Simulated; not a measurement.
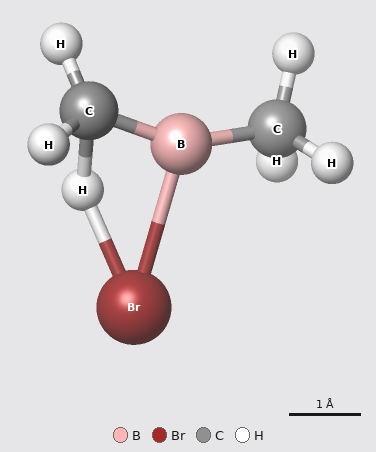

C2H6BBr (started from a transition state, displaced along its imaginary mode), before the relaxation. The picture is a ball-and-stick view, seen from a free direction.

All numbers below come from RKS PBE0-D4/def2-TZVP.

The input:
```yaml
crystal:
  periodic: [false, false, false]
  atoms:
    - {symbol: B, position_ang: [-0.218418, 0.007569, 0.024274]}
    - {symbol: Br, position_ang: [0.091607, -0.990863, -2.174157]}
    - {symbol: C, position_ang: [-0.361943, 1.375865, -0.455874]}
    - {symbol: H, position_ang: [0.329317, 0.601485, -1.327136]}
    - {symbol: C, position_ang: [0.197267, -1.015518, 1.086465]}
    - {symbol: H, position_ang: [-1.046127, 1.656351, -1.242960]}
    - {symbol: H, position_ang: [0.115799, 2.197706, 0.064867]}
    - {symbol: H, position_ang: [-0.542486, -1.803938, 1.155040]}
    - {symbol: H, position_ang: [1.134112, -1.486848, 0.800473]}
    - {symbol: H, position_ang: [0.300872, -0.541909, 2.069006]}
basis:
  gaussian: {orbitals: def2-TZVP}
hamiltonian: {xc: pbe0, dispersion: d4}
relax: {f_tol: 0.005, max_steps: 200}
```

Launched with:
```bash
dft run in.yaml --threads 4 --pin off --events-out ev --progress --plain --max-ram 9574MiB
```

**Predict the outcome.**

The energy falls by 248.0 kJ/mol in 29 accepted moves (32 points after the start). The largest force component goes from 1.8 to 0.0038 eV/Å. The line search rejected the trial steps at points 10, 15, 24 of the run, counted from 0. The largest move after the best rigid fit is that of H4, 1.29 Å. Largest moves by element: H 1.29 Å, B 0.56 Å, Br 0.49 Å, C 0.21 Å. Some distances before and after: Br2–H4 1.819 → 3.429 Å, B1–H4 1.575 → 2.148 Å, B1–Br2 2.434 → 1.937 Å, C3–H4 1.355 → 1.100 Å. Bonds break, among them: Br2–H4 (1.82 → 3.43 Å). Among the angles between lasting bonds that change: B1–C3–H4 68.0° → 106.8°, C3–B1–C5 151.9° → 124.3°, Br2–B1–C3 95.7° → 117.9°. The run took 83 s on 4 threads of Arm Neoverse V2, with other jobs on the host.

Final geometry:

```xyz
10

B    -0.0332   -0.2847   -0.4139
Br   -0.1597   -1.3795   -2.0070
C    -0.2411    1.2488   -0.5677
H     0.7488    1.6851   -0.7650
C     0.2701   -0.9964    0.9352
H    -0.8799    1.5343   -1.4038
H    -0.6020    1.7142    0.3534
H    -0.7000   -1.2602    1.3804
H     0.8314   -1.9260    0.8368
H     0.7655   -0.3357    1.6516
```

After the run, drawn alike:

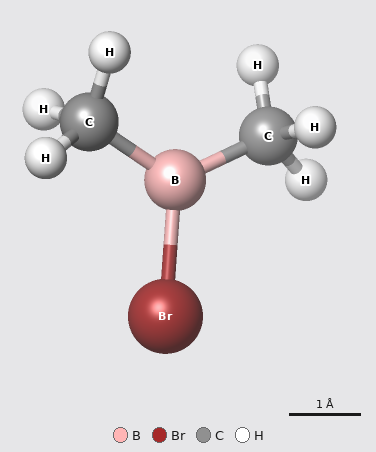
